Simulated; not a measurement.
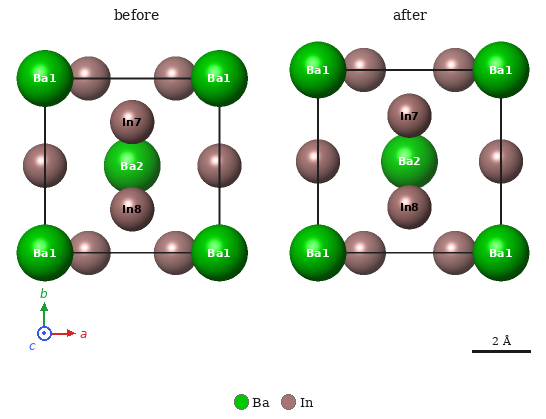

The structure of solid BaIn3 (built on the A15_223 type) (coarse preliminary run) before (left) and after (right) a relaxation, at one scale.

The picture is a spheres-only view of the cell of the calculation, seen along the c axis.

Case: A15 type (Pm-3n, No. 223).

These are results of an electronic-structure code, DFT PBE, scalar-relativistic, plane waves, PAW, not measurements. Settings: plane-wave cutoff 420 eV; k-point mesh 4 × 4 × 4; occupations gaussian; smearing width 0.1 eV; no spin polarisation; cell and atoms relaxed; force threshold 0.04 eV/Å; at most 70 steps.

Q: Summarise the run.

A: The energy falls by 70.7 meV per atom in 1 accepted move (2 points after the start). All forces vanish by symmetry, so only the cell relaxes. The pressure goes from 5.69 to 0.18 GPa. At 1 point the geometry stayed and the basis and grid were re-selected for the new cell (energy shift of 0.5 meV per atom at most each time). The atoms keep their places relative to the cell (all moves are under 0.005 Å). Cell: a = b = c 6.115 → 6.413 Å (+4.9 %). Volume +15.3 %. Among the contacts that change: Ba–In 3.418 → 3.585 Å, In–In 3.058 → 3.207 Å. The space group stays Pm-3n (No. 223).

The PBE cell relaxation behind this (8 atoms in its input) took 53 s on one thread of Intel Xeon Platinum 8259CL (Skylake/Cascade Lake), with a peak memory of 0.59 GiB. The command was `dft run input.yaml --threads 1 --pin off --max-ram 2560MiB --backend cpu --events-out ev --progress --plain --runs-dir out`. The host was shared with other jobs. The program was a development build.
